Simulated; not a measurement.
# Pd(100): dipole of the cell against applied field, fitted and tested on a withheld row

System: Pd(100), 6 Pd in the cell. Cell as run: a = 2.751, b = 2.751, c = 27.725 Å, angles 90.0, 90.0, 90.0°, 6 atoms. From the study “How Pd(100) screens a field”.

Method: plane-wave DFT, PBE, built-in PAW; screening of a field by a metal slab. The program's warnings: xc potential rough in thin density. The atoms are held at bulk positions with the tabulated experimental lattice constant.

Results; the value marked ? is withheld:

| applied field (V/Å) | dipole of the cell (e·Å) |
| --- | --- |
| -0.2 | -0.1071 |
| -0.1 | -0.0536 |
| -0.05 | -0.0268 |
| 0 | 0.0000 |
| 0.05 | ? |
| 0.1 | 0.0536 |
| 0.2 | 0.1071 |
| 0.4 | 0.2143 |

**Question.** Fit the rows given and predict the dipole of the cell at applied field = 0.05 V/Å.

**Law.** In a weak field the induced dipole is proportional to the field, so the points should lie on a straight line whose intercept is the permanent dipole. In symbols, p = c0 + c1 F, with dipole of the cell in e·Å.

**Fit.** Least squares on 7 rows: the means are 0.05 for F and 0.0267857 for the value; the sums about the means are Sxx = 0.245 and Sxy = 0.131245. So c1 = Sxy/Sxx = 0.535694 and c0 = 0.0267857 − c1 × 0.05 = 1.0204e-6.

| applied field (V/Å) | computed | fit | computed − fit |
| --- | --- | --- | --- |
| -0.2 | -0.1071 | -0.10714 | 0.00004 |
| -0.1 | -0.0536 | -0.05357 | -0.00003 |
| -0.05 | -0.0268 | -0.02678 | -0.00002 |
| 0 | 0.0000 | 0.00000 | 0.00000 |
| 0.1 | 0.0536 | 0.05357 | 0.00003 |
| 0.2 | 0.1071 | 0.10714 | -0.00004 |
| 0.4 | 0.2143 | 0.21428 | 0.00002 |

The slope, 0.536 e Å²/V, is the response of the cell; times 14.40 eV Å it is a polarisability volume α of 7.71 Å³. Over the cell's area of 7.566 Å², 4πα/A = 12.8 Å, which in a slab model is d (1 − 1/ε).

**Prediction.** At applied field = 0.05 V/Å the law predicts 0.02679 e·Å. The computed value is 0.0268 e·Å, within one unit of its last digit of the prediction. The row lies between fitted rows, so this is an interpolation. The miss is of the size of the rounding of the printed values.

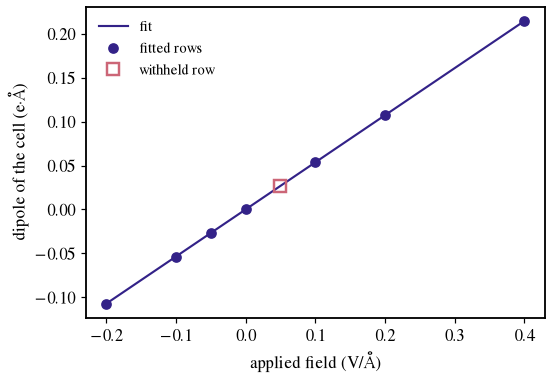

The rows, the fitted law and the withheld row.

Wall times in the study that this comes from, which may hold more runs than are used here (SCF, PBE, Pd, 6 atoms, k-mesh 18×18×1, cutoff 420 eV): 8 runs, 25 to 29 s each, on 4 threads of Arm Neoverse V2, shared host.

[Hosts, paths, dates, database ids (printed as entryN), source tags and the programs' standing remarks are cut or masked in the printed files.]

[Maps of the electrostatic potential energy from the program leave out the sawtooth potential of an applied field or a dipole correction, so their vacuum need not be flat; planar profiles and work functions include it.]
